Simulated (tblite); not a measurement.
# Frequency calculation of C$_{6}$H$_{8}$F$_{3}$P

- system: C$_{6}$H$_{8}$F$_{3}$P, SMILES C=[P@@]1(C(F)=C(F)F)C[C@H]1C
- method: GFN2-xTB harmonic vibrations, gas phase (tblite 0.8.0)

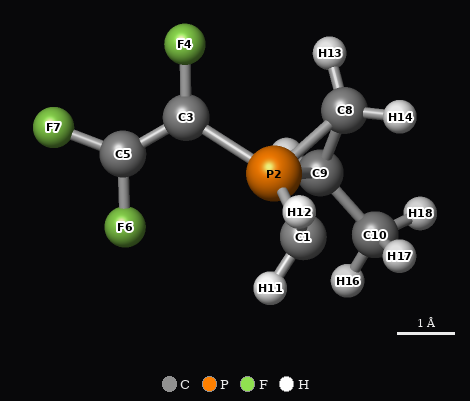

Figure 1. The structure (ball-and-stick view, seen at a tilt; atoms are numbered from 1 in the order of the input). Bond lengths as drawn: C–C 1.33 to 1.54 Å, C–F 1.32 to 1.34 Å, C–H 1.08 to 1.09 Å and C–P 1.71 to 1.88 Å.

### The input
```
{"job": {"kind": "ir", "xc": "GFN2-xTB", "basis": "xTB"}, "charge": 0, "multiplicity": 1}
C     -0.101540     1.793227     1.216638
P      0.317778     0.290590     0.510149
C      1.916829    -0.575898     0.023607
F      2.403884    -1.542404     0.819225
C      2.672668    -0.034088    -0.924967
F      2.179054     0.940821    -1.684986
F      3.894069    -0.366783    -1.308361
C     -0.711071    -1.126635     0.953821
C     -0.932547    -0.596545    -0.471225
C     -2.226497     0.107151    -0.777603
H      0.157710     2.616807     0.552038
H      0.398292     1.906861     2.178935
H     -0.262387    -2.105615     1.062083
H     -1.499363    -0.913877     1.663574
H     -0.561474    -1.235700    -1.266921
H     -2.172261     0.611634    -1.739616
H     -2.436579     0.847435    -0.008452
H     -3.045326    -0.610664    -0.809596
```

The first line tells a small driver script what to run in tblite; the rest is the geometry in Å.

Launched with:
```bash
OMP_NUM_THREADS=1 python <driver script> task.json out
```

### Output
```
mode    cm-1     km/mol
  1      10.8      0.31
  2      64.1      1.24
  3      82.9      0.90
  4     143.1      0.85
  5     159.6      4.56
  6     171.4      0.41
  7     190.8      9.22
  8     203.0      0.28
  9     235.4      8.33
 10     270.3      0.68
 11     314.8     30.10
 12     362.9      5.47
 13     394.6     10.96
 14     415.9     24.46
 15     449.8      0.77
 16     466.5     31.45
 17     608.0      8.40
 18     655.6     14.21
 19     718.0      9.64
 20     785.4      1.37
 21     814.5    113.46
 22     886.2      9.10
 23     907.0      3.65
 24     928.6     35.66
 25     955.4     55.86
 26     963.7     40.56
 27     989.5     24.96
 28    1017.8     15.38
 29    1083.6     24.52
 30    1126.9    137.70
 31    1136.4    107.27
 32    1155.1      4.02
 33    1187.1    199.04
 34    1291.2      2.70
 35    1375.4      4.01
 36    1389.4      0.57
 37    1402.3      8.66
 38    1475.9      5.12
 39    1482.5      5.37
 40    1718.1    195.30
 41    2950.8     29.71
 42    2968.0     26.28
 43    3002.3     10.72
 44    3012.0     28.81
 45    3035.1      7.57
 46    3038.8     14.53
 47    3042.5      5.31
 48    3070.4      5.38
```

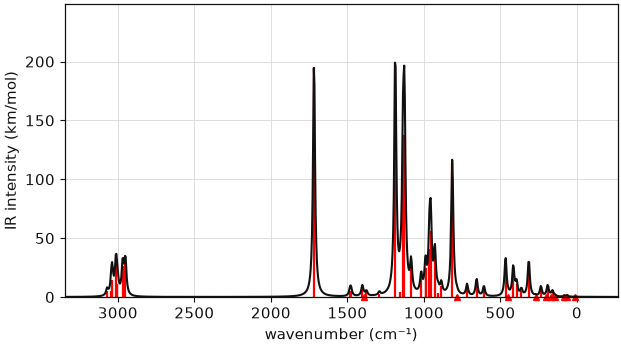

Figure 2. Harmonic infrared spectrum, unscaled: sticks (degenerate modes added up, dark ones marked on the axis) with a Lorentzian envelope of 16 cm⁻¹ full width, scaled to the tallest stick. 48 modes from 11 to 3070 cm⁻¹, none imaginary. The strongest line is at 1187 cm⁻¹ (199 km/mol).

### Key numbers

- outcome: converged
- total energy: −911.6796 eV
- zero-point energy: 77.3530 kcal/mol
- hardware: 1 CPU thread, shared host
- wall time: 1.3 s
- peak memory: 0.18 GiB

Hardware: one thread of Arm Neoverse N1. The machine was shared with other jobs.
